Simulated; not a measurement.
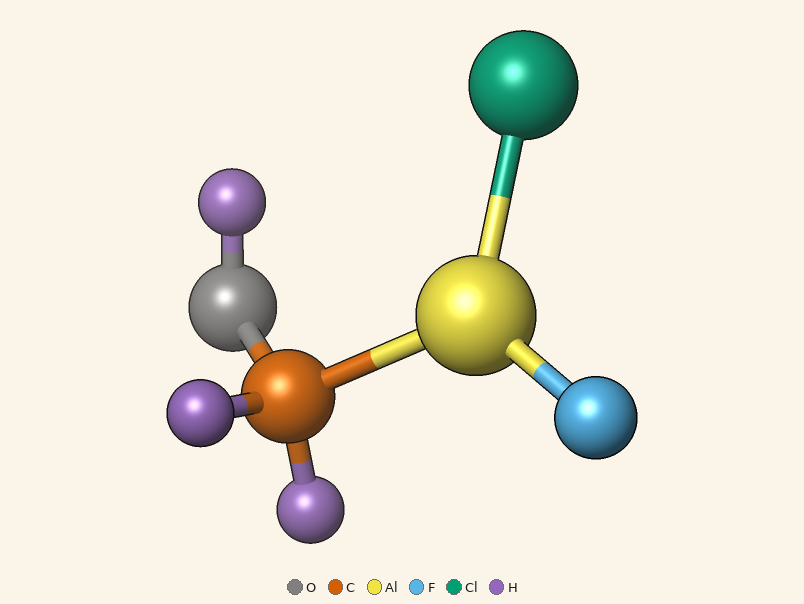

Starting geometry of the run.

Input:

```yaml
crystal:
  periodic: [false, false, false]
  atoms:
    - {symbol: O, position_ang: [0.078030, 0.072966, 1.669220]}
    - {symbol: C, position_ang: [0.051277, -0.710717, 0.482335]}
    - {symbol: Al, position_ang: [-0.257442, 0.362572, -1.128845]}
    - {symbol: F, position_ang: [-0.836781, -0.255179, -2.536238]}
    - {symbol: Cl, position_ang: [0.219420, 2.396547, -1.061437]}
    - {symbol: H, position_ang: [0.655140, 0.829143, 1.537360]}
    - {symbol: H, position_ang: [0.955634, -1.330415, 0.385989]}
    - {symbol: H, position_ang: [-0.773078, -1.421917, 0.595717]}
basis:
  gaussian: {orbitals: "6-31G*"}
hamiltonian: {xc: {name: r2SCAN}}
md: {timestep: 0.5 fs, n_steps: 20, ensemble: nvt_langevin, temperature: 1500, initial_velocities: maxwell_boltzmann, friction: 0.01, seed: 79}
```

Command:

```sh
dft run in.yaml --threads 2 --pin off --events-out ev --progress --plain --max-ram 4352MiB
```

Result (its end):

```
mean field -24966.73212502 eV, -917.5104825358 hartree, gradient 2.4e-5 eV, S^2 0.000000; 1 other end points of the search recorded, 0 dependent functions left out
the calculation of the forces begins
reference -24966.73213850 eV, -917.5104830310 hartree; 28, 28 occupied and 61, 61 virtual orbitals, 993 factors
md step    20: t =    10.00 fs  T =  1040.4 K  F+E_penalty+E_count = -24966.73212502 eV  E_kin = 1.075818 eV  (28 SCF iters)
Total energy: -24966.73213850 eV, -917.5104830310 hartree
Atom 0 at    -0.043639     0.076394     1.667630 Å, force     0.725521    -0.569334    -0.192417 eV/Å
Atom 1 at     0.158951    -0.769211     0.525318 Å, force     0.010772     0.239418    -1.130078 eV/Å
Atom 2 at    -0.265077     0.346338    -1.069354 Å, force    -0.366407    -0.391000    -2.648286 eV/Å
Atom 3 at    -0.911168    -0.190520    -2.649624 Å, force     0.956097     0.719307     2.770453 eV/Å
Atom 4 at     0.258983     2.422676    -1.096893 Å, force    -0.193589    -0.598027     0.177073 eV/Å
Atom 5 at     0.774114     0.554658     1.656137 Å, force     0.889621     1.220595     0.739452 eV/Å
Atom 6 at     0.942098    -1.570073     0.466813 Å, force     0.511906     1.147109     0.576077 eV/Å
Atom 7 at    -0.642184    -1.404331     0.648644 Å, force    -2.533921    -1.768067    -0.292273 eV/Å
Dipole moment:     0.252204    -0.379484     0.339297 e Å
```

The calculation finished and met its thresholds.

Run time: the run behind this (8 atoms in its input) needed 74 s on 2 threads of Arm Neoverse V1. The host was shared with other jobs. The program was a development build.
